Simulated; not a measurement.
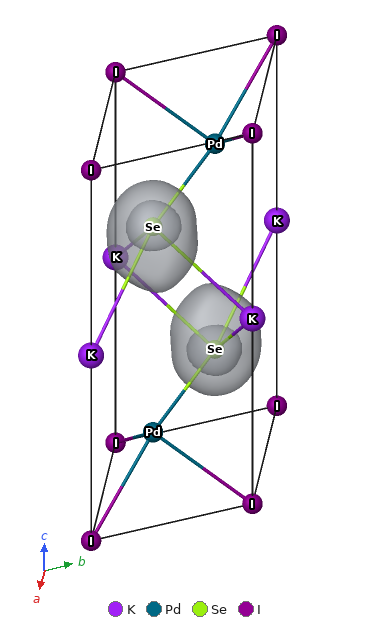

The picture shows: KPd2Se2I. Isosurface of the ELF at 0.7 (grey), seen at an oblique angle. Core shells and regions of very low density are left out. Sticks mark near contacts.

Space group P-3m1; a cell that goes back to a database of computed crystals (as listed there, or changed since), not necessarily the ambient phase; a generated structure, not necessarily the stable one.

These are results of an electronic-structure code, DFT PBE, scalar-relativistic, plane waves, PAW, not measurements.

In a PAW calculation such maps are meaningful between the atoms, not at the nuclei.

```xyz
6
Lattice="4.0309 0.0000 0.0000 -2.0154 3.4908 0.0000 0.0000 0.0000 10.4392" Properties=species:S:1:pos:R:3 pbc="T T T"
K     0.0000    0.0000    5.2196
Pd    2.0155    1.1636    1.7877
Pd    0.0000    2.3272    8.6515
Se    2.0155    1.1636    7.5822
Se    0.0000    2.3272    2.8570
I     0.0000    0.0000    0.0000
```

Question: Describe the localisation domains.

Answer: The surface consists of two regions wrapped around Se (the valence shell of each), counted in one cell of 6 atoms. Any copies at cell faces, edges or corners count once. Along the contacts the grid gives the following. Pd–Se (2.56 Å): the ELF is about 0.35 at the midpoint and 0.20 at its lowest between the atoms. Pd–I (2.93 Å): the ELF is about 0.35 at the midpoint and 0.15 at its lowest between the atoms.

The PBE cell relaxation behind this (6 atoms in its input) took 1.9 min of wall time on one thread of Intel Xeon 6975P-C (Granite Rapids), with a peak memory of 0.76 GiB. The command was `dft run input.yaml --threads 1 --pin off --max-ram 2560MiB --backend cpu --events-out ev --progress --plain --runs-dir out`. The host was shared, and the program was a development build.
